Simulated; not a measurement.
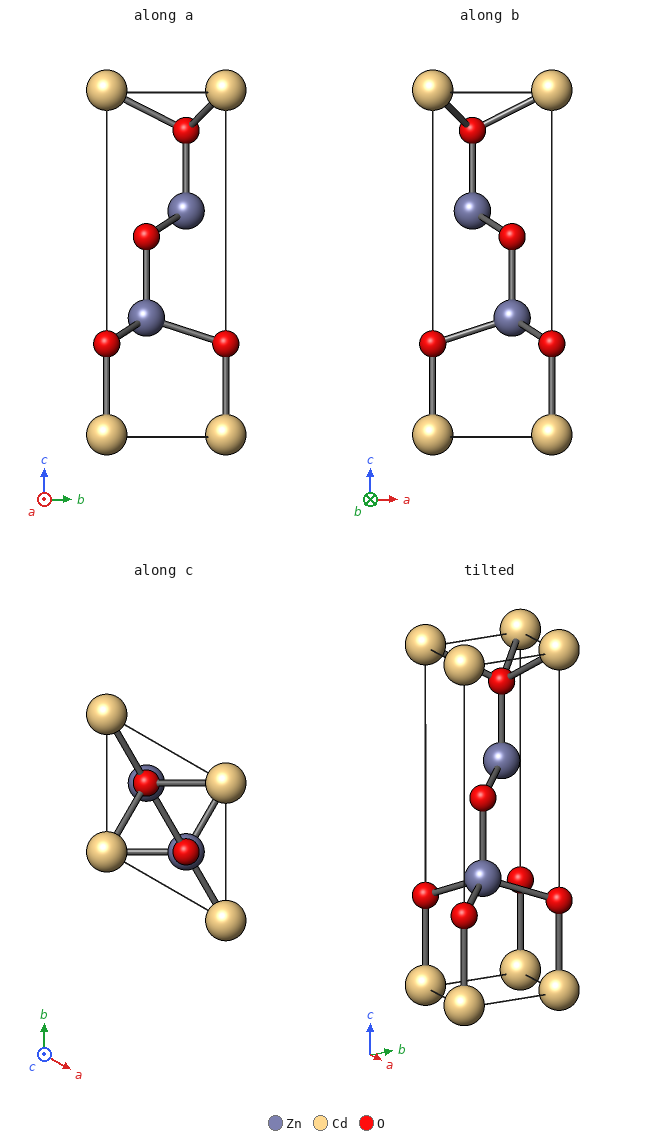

Ball-and-stick drawing of the structure, looking along the a axis, along the b axis, along the c axis and slightly off an axis. Thin lines show the conventional unit cell, with boundary atoms drawn in all their periodic places.

Lattice parameters: a = 3.359 Å, b = 3.359 Å, c = 8.417 Å, α = 90.00°, β = 90.00°, γ = 120.00°.

Give the structure in the form of a table of Wyckoff sites, with free fractional coordinates to two decimals.

Space group P3m1 (No. 156).
| atom | site | x | y | z |
| --- | --- | --- | --- | --- |
| Zn | 1c | 0.6667 | 0.3333 | 0.35 |
| Zn | 1b | 0.3333 | 0.6667 | 0.66 |
| Cd | 1a | 0.00 | 0.00 | 0.01 |
| O | 1a | 0.00 | 0.00 | 0.27 |
| O | 1c | 0.6667 | 0.3333 | 0.58 |
| O | 1b | 0.3333 | 0.6667 | 0.89 |

Starting structure: a structure type filled with these elements by a generator (whether the compound takes this form wasn't checked). Earlier steps of the study may have refined or changed the cell and positions. It was set up as input for a calculation with the program.

The PBE elastic-constant run behind this (6 atoms in its input) was stopped at its time limit after 17 min of wall time on one thread of AMD EPYC (Zen 3), with a peak memory of 0.7 GiB. The host was shared, so the time is rough. The program was a development build.
